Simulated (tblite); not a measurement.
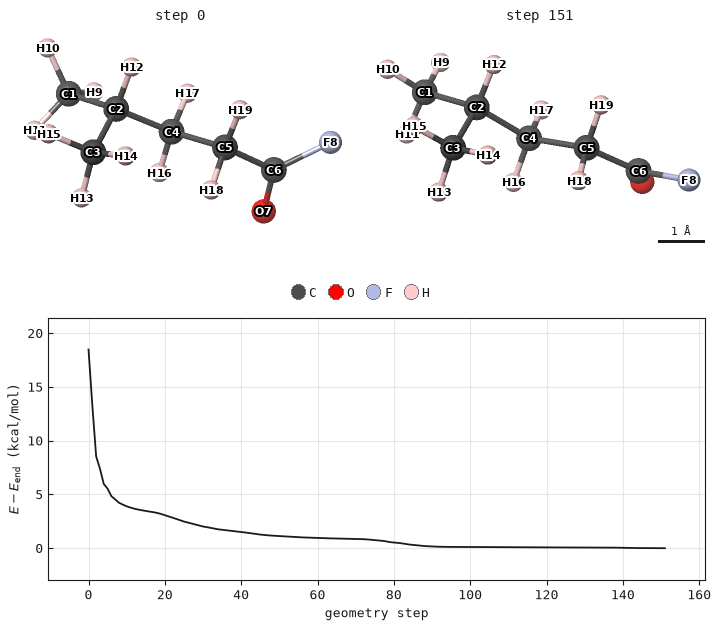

First and last geometry of a relaxation of C$_{6}$H$_{11}$FO, with the history of the run. A ball-and-stick model, seen from a free direction.

All numbers below come from GFN2-xTB geometry optimisation, gas phase in tblite. 

**Read the history and describe the run.**

It converged. After 151 geometry steps the energy has fallen by 18.5 kcal/mol. The atom that moves furthest after the best rigid fit is F8 (1.08 Å). Largest moves by element: F 1.08 Å, O 0.83 Å, H 0.74 Å, C 0.16 Å. Near-neighbour distances that change, for instance: C6–O7 1.248 → 1.178 Å, C1–H10 1.128 → 1.087 Å, C3–H14 1.121 → 1.087 Å, C2–H12 1.125 → 1.096 Å. Among the angles between lasting bonds that change: C5–C6–O7 121.6° → 131.0°, C4–C5–C6 104.7° → 111.8°, C5–C6–F8 117.0° → 110.1°. Among other motions, groups turn about C5–C6 by about 60°, C1–C2 by about 40°. Cost: 0.85 s on 1 thread of Arm Neoverse V2, with other jobs on the host.

```
step  E − E(0), kcal/mol
   0                0.00
   1               -5.19
   2               -9.95
   3              -11.09
   4              -12.51
   5              -12.95
   6              -13.65
   7              -13.95
   8              -14.26
   9              -14.43
  10              -14.58
  17              -15.13
  25              -16.00
  32              -16.59
  40              -16.97
  47              -17.28
  55              -17.46
  62              -17.55
  69              -17.60
  77              -17.79
  84              -18.14
  92              -18.35
  99              -18.37
 106              -18.38
 114              -18.40
 121              -18.41
 129              -18.41
 136              -18.42
 144              -18.47
 151              -18.48
```
